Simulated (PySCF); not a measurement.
**CuBr: density, localisation and related maps**

```xyz
2

Cu    0.0000    0.0000   -1.2156
Br    0.0000    0.0000    0.9694
```

Level of theory: PBE0/cc-pVTZ(-PP), non-relativistic Hamiltonian with scalar-relativistic core potentials where named, at a bond length of 2.185 Å in PySCF.

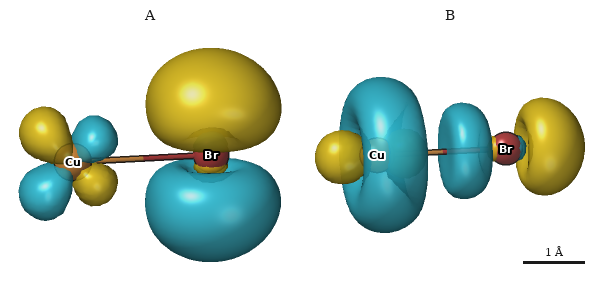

Figure 1. Two frontier orbitals, each drawn at the value that holds 80 % of its norm (yellow and cyan are the two phases), in no order; of a degenerate pair one member is drawn.

Label each orbital by symmetry, say whether it is occupied, and order them by energy.

Answer. Orbital B: σ, occupied, −7.67 eV; mainly on Cu (75 %).
Orbital A: π, occupied, −7.18 eV; mainly on Br (75 %).

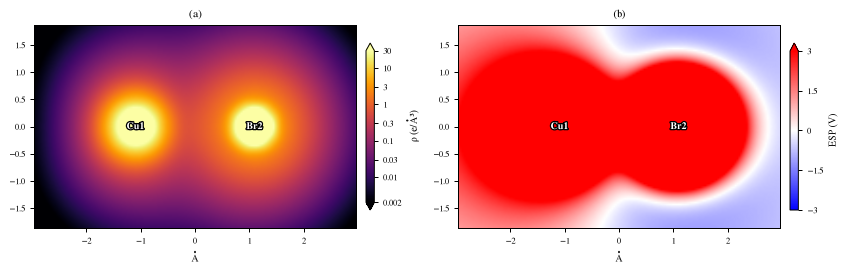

Figure 2. (a) electron density; (b) electrostatic potential on a plane that holds the molecular axis.

What do the fields say about this system?

Answer. Atoms in the plane: Cu and Br.
Cu–Br (2.18 Å): ρ is about 0.7 e/Å³ halfway.
In this plane, outside the dense part of the molecule, the potential is most negative (−1.1 V) near Br2.

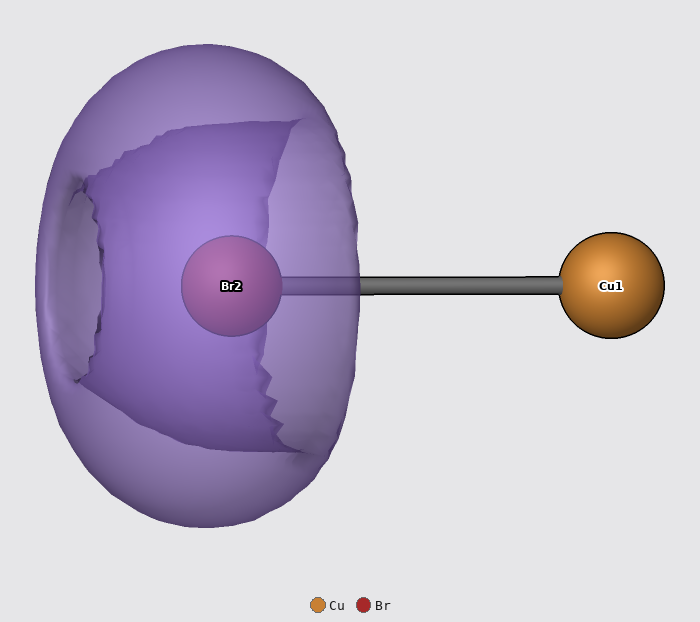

Figure 3. Isosurface of the ELF at 0.8 (purple), seen from one side. Only the valence region is drawn (cores and ρ < 0.01 e/Å³ removed).

Where are the electrons localised?

Answer. At this value the surface marks out one ring or bowl of non-bonding electrons around Br. Profiles from the grid: Cu–Br (2.18 Å): the ELF peaks at about 0.70 in the valence shell of Br, 0.9 Å from its nucleus, and is about 0.50 at the midpoint.

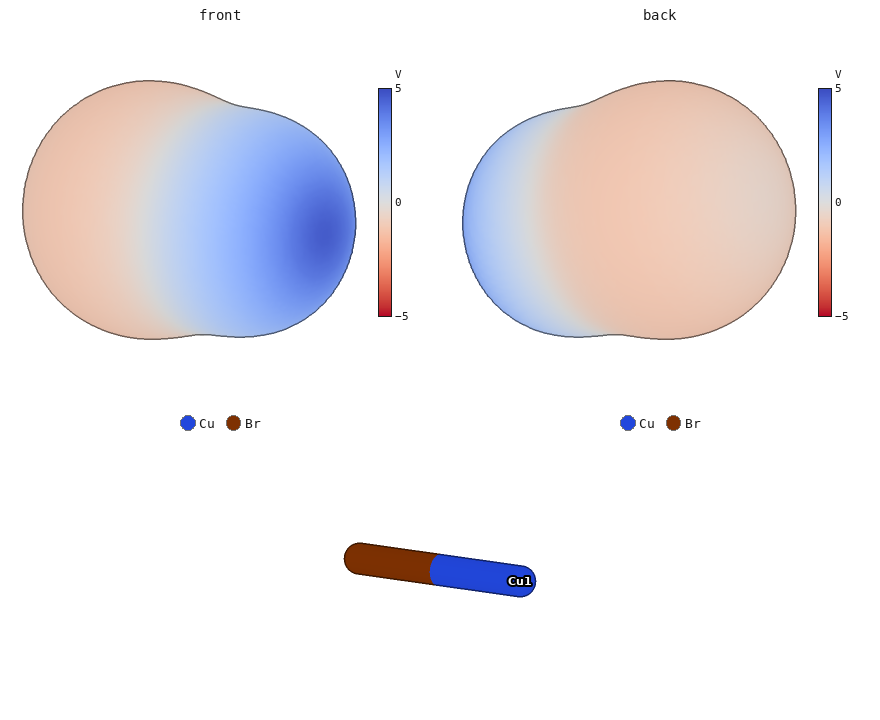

Figure 4. The molecular electrostatic potential painted on the density surface at 0.002 e/bohr³, seen from the front and from behind; red is negative and blue positive. The bare structure is drawn below in the same view.

Describe the electrostatic potential map.

Answer. The most negative region (about −1.1 V) lies over Br2, the most positive (about +4.4 V) over Cu1.
